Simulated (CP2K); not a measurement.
# CH6FNSi (SMILES CN[SiH2]F) at AM1

What is the vertical ionisation energy of CH6FNSi at AM1? 

The results are computed with CP2K 2026.2.

4 further runs of the same task are left out: 2 that didn't finish, 2 set aside as unsound or not needed.

### Step 1. Starting point

CH6FNSi: 10 atoms, total charge 0, spin state singlet. As SMILES, `CN[SiH2]F`. Geometry: relaxed at PBE0-D4/def2-TZVP. This is one conformer, not always the lowest.

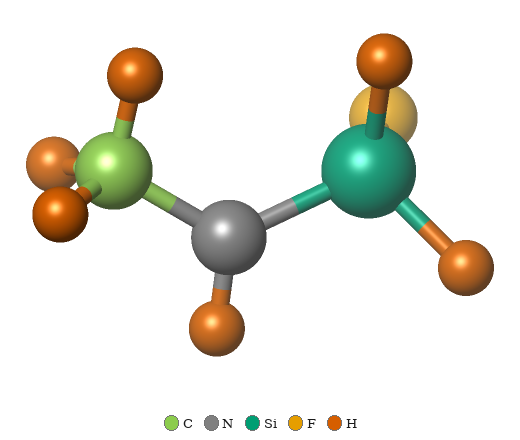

Viewed from a chosen angle; carbon green, nitrogen grey, silicon teal, fluorine amber, hydrogen orange.

### Step 2. The energy at AM1

qs.inp

```
&GLOBAL
 PROJECT_NAME qs
 RUN_TYPE ENERGY
 PRINT_LEVEL MEDIUM
&END GLOBAL

&FORCE_EVAL
 METHOD QS
 &DFT
  CHARGE 0
  MULTIPLICITY 1
  &QS
   METHOD AM1
   EPS_DEFAULT 1.0E-10
   &SE
    &COULOMB
     CUTOFF [angstrom] 50
     RC_RANGE [angstrom] 0
    &END COULOMB
    &EXCHANGE
     CUTOFF [angstrom] 50
     RC_RANGE [angstrom] 0
    &END EXCHANGE
   &END SE
  &END QS
  ! cluster boundary conditions
  &POISSON
   PERIODIC NONE
   POISSON_SOLVER ANALYTIC
  &END POISSON
  ! SCF settings
  &SCF
   SCF_GUESS ATOMIC
   EPS_SCF 1.0E-07
   MAX_SCF 30
   &OT ON
    MINIMIZER DIIS
    PRECONDITIONER FULL_ALL
   &END OT
   &OUTER_SCF
    EPS_SCF 1.0E-07
    MAX_SCF 5
   &END OUTER_SCF
  &END SCF
  &PRINT
   &MOMENTS
    PERIODIC F
    REFERENCE COM
    MAX_MOMENT 1
   &END MOMENTS
   &MO_CUBES
    NLUMO 1
    NHOMO -1
    WRITE_CUBE F
   &END MO_CUBES
   &HIRSHFELD OFF
   &END HIRSHFELD
  &END PRINT
 &END DFT
 ! atoms, cell and kinds
 &SUBSYS
  ! box in angstrom
  &CELL
   ABC [angstrom] 11.6 11.5 11.5
   PERIODIC NONE
  &END CELL
  &COORD
   SCALED T
   C    0.40498707   0.58645217   0.42185652
   N    0.43434914   0.50509565   0.51334348
   Si   0.56667672   0.44753043   0.53663913
   F    0.60280603   0.34632174   0.44756957
   H    0.36527155   0.54440000   0.34632609
   H    0.34617672   0.65367826   0.45358696
   H    0.48305603   0.63022609   0.39175217
   H    0.36554741   0.46683478   0.55069130
   H    0.56690948   0.39398261   0.65367391
   H    0.65382328   0.54014783   0.52000435
  &END COORD
 &END SUBSYS
&END FORCE_EVAL
```

On the command line:

```bash
$ OMP_NUM_THREADS=1 cp2k.psmp -i qs.inp > qs.out 2>&1
```

What it wrote:

```text
CP2K| version string:                                       CP2K version 2026.2
[...]
 GLOBAL| Method name                                                        CP2K
[...]
 GLOBAL| Run type                                                         ENERGY
[...]
                             - Atoms:                                         10
[...]
                             - Spherical basis functions:                     22
[...]
 Number of electrons:                                                         26
[...]
     1 OT DIIS     0.15E+00    0.0     0.39117236       -31.2018057779 -3.12E+01
[...]
     9 OT DIIS     0.15E+00    0.0     0.00000006       -36.3473786127 -3.35E-12
  *** SCF run converged in     9 steps ***
  Core-core repulsion energy [eV]:                           1627.32723254128382
  Core Hamiltonian energy [eV]:                             -1614.48717240437327
  Two-electron integral energy [eV]:                        -2003.80506349597317
  Electronic energy [eV]:                                   -2616.38970415235963
  Total energy [eV]:                                         -989.06247161107603
  Atomic reference energy [eV]:                               984.28057960787771
  Heat of formation [kcal/mol]:                              -110.27305800364218
[...]
 SE_DIPOLE| Moment [Debye]          1.18075224      -0.99759699      -0.41907644
 SE_DIPOLE| Derivative [a.u.]       0.00000000       0.00000000       0.00000000
 *** WARNING in qs_scf_post_se.F:140 :: Printing of MO cube files not ***
 *** implemented for Semi-Empirical method.                           ***
 ENERGY| Total FORCE_EVAL ( QS ) energy [hartree]            -36.347378612748201
[...]
```

Run time: 0.78 s. Hardware: 1 thread of Arm Neoverse N1, shared host; peak memory 0.14 GiB.

### Step 3. The doublet cation, same level

gas.inp

```
&GLOBAL
  PROJECT_NAME gas
  RUN_TYPE ENERGY
  PRINT_LEVEL MEDIUM
&END GLOBAL

&FORCE_EVAL
  METHOD QUICKSTEP
  &DFT
    CHARGE 1
    MULTIPLICITY 2
    SPIN_POLARIZED T
    &QS
      METHOD AM1
      EPS_DEFAULT 1.0E-10
      &SE
        &COULOMB
          CUTOFF [angstrom] 50
          RC_RANGE [angstrom] 0
        &END COULOMB
        &EXCHANGE
          CUTOFF [angstrom] 50
          RC_RANGE [angstrom] 0
        &END EXCHANGE
      &END SE
    &END QS
    &POISSON
      PERIODIC NONE
      POISSON_SOLVER ANALYTIC
    &END POISSON
    &SCF
      SCF_GUESS ATOMIC
      EPS_SCF 1.0E-07
      MAX_SCF 30
      &OT
        MINIMIZER DIIS
        PRECONDITIONER FULL_ALL
      &END OT
      &OUTER_SCF
        EPS_SCF 1.0E-07
        MAX_SCF 5
      &END OUTER_SCF
    &END SCF
    &PRINT
      &MOMENTS
        PERIODIC F
        REFERENCE COM
        MAX_MOMENT 1
      &END MOMENTS
      &MO_CUBES
        NLUMO 1
        NHOMO -1
        WRITE_CUBE F
      &END MO_CUBES
      &HIRSHFELD OFF
      &END HIRSHFELD
    &END PRINT
  &END DFT
  &SUBSYS
    &CELL
      ABC 11.6 11.5 11.5
      PERIODIC NONE
    &END CELL
    &COORD
      SCALED T
      C    0.40498707   0.58645217   0.42185652
      N    0.43434914   0.50509565   0.51334348
      Si   0.56667672   0.44753043   0.53663913
      F    0.60280603   0.34632174   0.44756957
      H    0.36527155   0.54440000   0.34632609
      H    0.34617672   0.65367826   0.45358696
      H    0.48305603   0.63022609   0.39175217
      H    0.36554741   0.46683478   0.55069130
      H    0.56690948   0.39398261   0.65367391
      H    0.65382328   0.54014783   0.52000435
    &END COORD
  &END SUBSYS
&END FORCE_EVAL
```

On the command line:

```bash
$ OMP_NUM_THREADS=1 cp2k.psmp -i gas.inp -o gas.out
```

What it wrote:

```text
CP2K| version string:                                       CP2K version 2026.2
[...]
 GLOBAL| Method name                                                        CP2K
[...]
 GLOBAL| Run type                                                         ENERGY
[...]
                             - Atoms:                                         10
[...]
                             - Spherical basis functions:                     22
[...]
 Number of electrons:                                                         13
[...]
     1 OT DIIS     0.15E+00    0.0     0.19799715       -30.8919702671 -3.09E+01
[...]
    15 OT DIIS     0.15E+00    0.0     0.00000009       -36.0106699674 -4.65E-12
  *** SCF run converged in    15 steps ***
  Core-core repulsion energy [eV]:                           1627.32723254128382
  Core Hamiltonian energy [eV]:                             -1579.41828020947105
  Two-electron integral energy [eV]:                        -2055.61823149519114
  Electronic energy [eV]:                                   -2607.22739595706662
  Total energy [eV]:                                         -979.90016341578280
  Atomic reference energy [eV]:                               984.28057960787771
  Heat of formation [kcal/mol]:                               101.01480512481488
[...]
 SE_DIPOLE| Moment [Debye]          4.85730372      -3.73399317      -0.63219687
 SE_DIPOLE| Derivative [a.u.]       0.00000000       0.00000000       0.00000000
 *** WARNING in qs_scf_post_se.F:140 :: Printing of MO cube files not ***
 *** implemented for Semi-Empirical method.                           ***
 ENERGY| Total FORCE_EVAL ( QS ) energy [hartree]            -36.010669967440343
[...]
```

It took 1.3 s on 1 thread of Arm Neoverse N1, shared host; peak memory 0.14 GiB.

### Step 4. Summary of results

Level: AM1.

| quantity | value |
| --- | --- |
| singlet CH6FNSi: total energy | -36.34738 Eh |
| singlet CH6FNSi: dipole moment | 1.60 D |
| singlet CH6FNSi: heat of formation | -110.3 kcal/mol |
| doublet cation: total energy | -36.01067 Eh |
| doublet cation: heat of formation | 101.0 kcal/mol |
| vertical ionisation energy (to the doublet cation) | 9.162 eV |

Removing an electron at fixed nuclei costs 9.16 eV (884 kJ/mol).
